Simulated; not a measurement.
# Layer-resolved density of states of two layers of 1T-SnSSe

The density of states of two layers of 1T-SnSSe, projected onto the atoms of each layer (r²SCAN-D4, 18 × 18 k-points in the plane). Symbols along the top name the layers, the dashed line is the valence edge. The brightest or darkest 1 % of values share one colour.

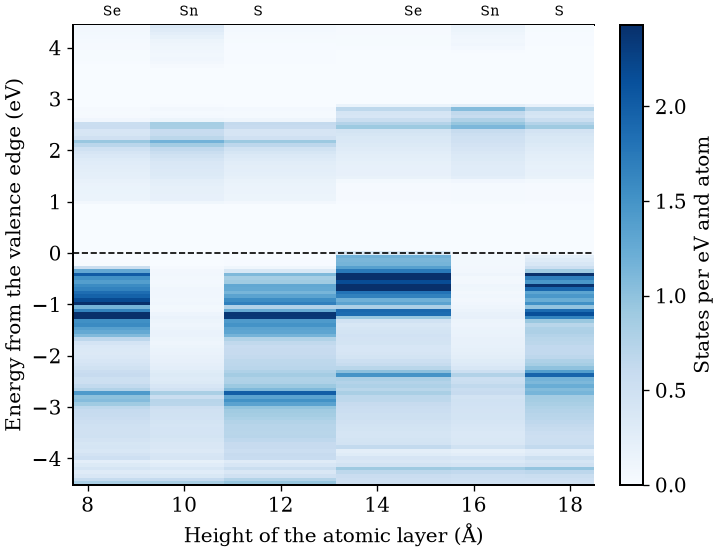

On this mesh of k-points the gap is 0.97 eV, and no layer has states in it. In the top 1 eV of the valence band the Se layer at 14.7 Å has the most states per atom (1.81 per eV), in the lowest 1 eV of the conduction band the Sn layer at 10.1 Å (0.30). Spin–orbit coupling is left out. Whether such a sheet can be made isn't tested here.

Unless a measurement is named, the values are calculated.

The run (SCF and DOS, r2SCAN-D4, SnSeS, 6 atoms, k-mesh 18×18×1, cutoff 500 eV) took 26 s on 4 threads of AMD EPYC 9R14 (Zen 4), shared host.
